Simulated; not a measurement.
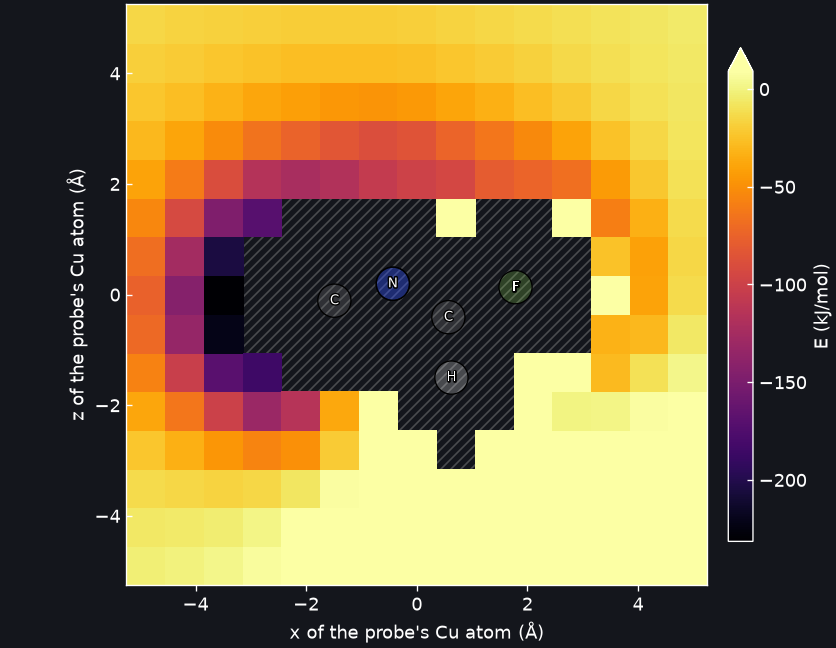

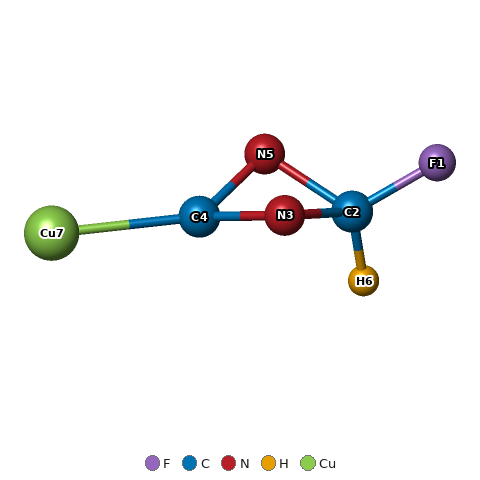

Energy landscape of C₂HFN₂ (SMILES FC1N=C=N1) with the probe Cu+. The probe is moved over the plane through the molecule's long axis and the normal of its main plane. Coordinates scanned: (1) x of the probe's Cu atom; (2) z of the probe's Cu atom. Nothing is relaxed (molecule and probe rigid). The grid has 15 × 15 points. At 43 points there is no value (left out of the scan, as a rule where atoms come close). Points are written as (first, second). Energies are in kJ/mol, from molecule and probe far apart, each relaxed in its own basis (no counterpoise correction). Energies and slopes of some neighbouring points disagree (a jump in structure or state, or too coarse a mesh). The restricted reference is unstable at some or all points, so the energies there are unreliable. Theory: RHF-MP2, frozen core/def2-SVP.

The picture shows one coloured cell a grid point, labelled circles for the molecule's atoms, projected on the plane, one colour for all values above the top of the scale, hatched blanks where no value was computed. The second picture is the structure at the lowest point.

Describe this landscape.

The lowest grid point is at (−3.5 Å, 0.0 Å) [nearest 1 C at 2.01 Å], −231 kJ/mol from molecule and probe far apart, each relaxed in its own basis (no counterpoise correction). The highest grid point, (2.1 Å, −1.4 Å) [nearest 1 H at 1.48 Å], lies 619 kJ/mol above the lowest.

The input of one point:

```yaml
crystal:
  periodic: [false, false, false]
  atoms:
    - { symbol: F, position_ang: [1.784322, 3.7e-05, 0.132544] }
    - { symbol: C, position_ang: [0.571101, -8.0e-06, -0.410195] }
    - { symbol: "N", position_ang: [-0.432694, -0.845882, 0.194598] }
    - { symbol: C, position_ang: [-1.489927, -1.6e-05, -0.111537] }
    - { symbol: "N", position_ang: [-0.432803, 0.845868, 0.19459] }
    - { symbol: H, position_ang: [0.626311, 4.9e-05, -1.501939] }
    - { symbol: Cu, position_ang: [-3.5, 0.0, 0.0] }
total_charge: 1
basis:
  gaussian: { orbitals: def2-SVP }
hamiltonian:
  xc: hf
output:
  forces: true
correlation:
  method: mp2
```

The whole map (182 points run) took 40 min on 1 thread of Arm Neoverse N1 (shared host).
